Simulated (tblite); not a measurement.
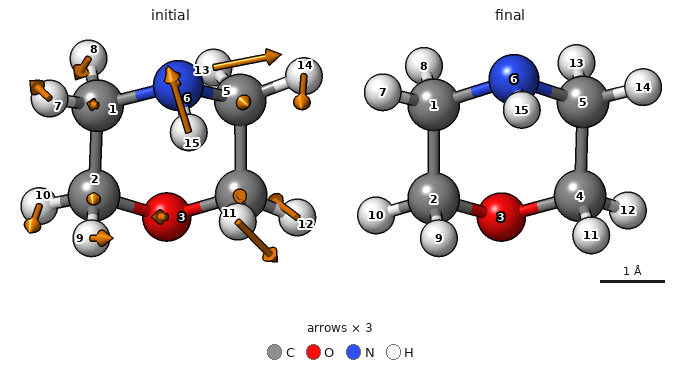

The structure of C4H9NO before (left) and after (right) a relaxation, at one scale. The orange arrows give the displacements, 3 times their true length.

Style: ball-and-stick. Shown at a tilt.

All numbers below come from tblite, GFN2-xTB geometry optimisation, gas phase. 

Q: Describe what moved and what it gained.

A: The largest moves after the best rigid fit, 0.39 Å, are those of H11, H14 and H15. By element the largest moves are H 0.39 Å, N 0.13 Å, C 0.12 Å, O 0.11 Å. Among the contacts that change: O3–C4 1.365 → 1.412 Å, N6–H15 1.050 → 1.018 Å, C4–H11 1.128 → 1.103 Å, C1–C2 1.509 → 1.534 Å. Among the angles between lasting bonds that change: O3–C4–H12 113.5° → 106.1°, C4–C5–N6 105.0° → 111.8°, C5–C4–H11 104.0° → 109.5°. Among other motions, torsion angles change about C4–C5 by about 25°, C5–N6 by about 20°. Over 50 geometry steps the energy falls by 0.537 eV.

Cost: the GFN2-xTB geometry optimisation behind this (15 atoms in its input) took 0.14 s of wall time on one thread of AMD EPYC 9R45, with a peak memory of 0.18 GiB. The host was shared, so the time is rough.
